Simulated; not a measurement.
Consider CHFGaZn (doublet).

```xyz
5

C    -0.0823   -0.9033   -0.3222
F    -1.7141    1.2958    0.0264
Ga   -2.1027   -0.5464   -0.7200
Zn    0.1649    0.9101    0.3788
H     0.6159   -1.7490   -0.4363
```

Geometry: PBE0-D3(BJ)/def2-SVP; ⟨S²⟩ = 0.87, above the pure value of 0.75.

Method: isolated molecule in a Gaussian basis; Kohn-Sham density functional theory, functional PBE0.

> Predict the electron density, electron localisation function and spin density between the atoms.

Zn–F (1.95 Å): ρ at the midpoint is about 0.53 e/Å³; the ELF is about 0.10 at the midpoint.
C–Zn (1.96 Å): ρ at the midpoint is about 0.68 e/Å³; the ELF peaks at about 0.85 in the valence shell of C, 0.7 Å from its nucleus, and is about 0.35 at the midpoint.
Ga–F (2.03 Å): the density is about 0.47 e/Å³ at the midpoint; the ELF is about 0.15 at the midpoint.
C–Ga (2.09 Å): the density is about 0.59 e/Å³ at the midpoint; the ELF peaks at about 0.90 in the valence shell of C, 0.7 Å from its nucleus, and is about 0.45 at the midpoint.
The unpaired spin (1 electron) lies mostly on C1 (about 0.9) and Ga3 (about 0.2), in electrons by Hirshfeld's partition, with opposite, polarisation-induced spin on Zn4.

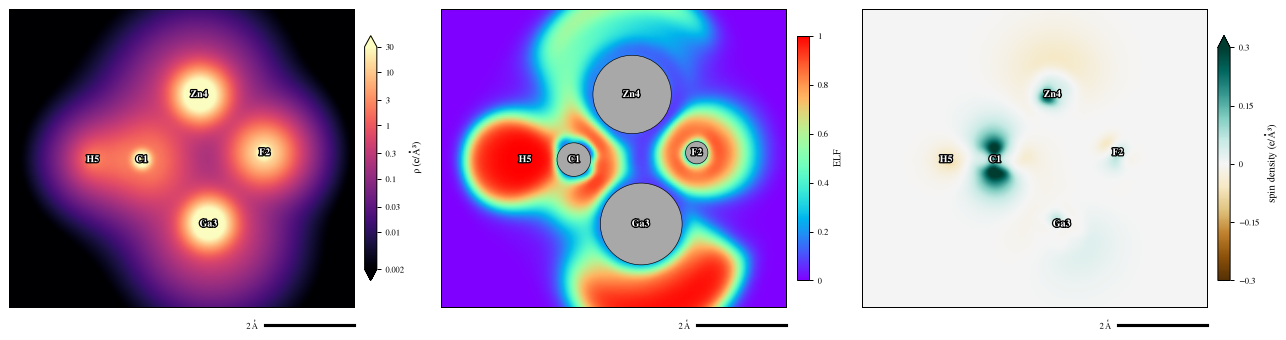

Computed electron density, electron localisation function and spin density on the molecular plane, in this order. Grey discs cover the atomic cores in the ELF map. 

The run behind this (5 atoms in its input) took 26 s of wall time on 2 threads of Arm Neoverse V2. Launch command: `dft run input.yaml --threads 2 --pin off --max-ram 4350MiB --events-out events.jsonl --progress --plain --runs-dir runs`. The host was shared with other jobs. The program was a development build.
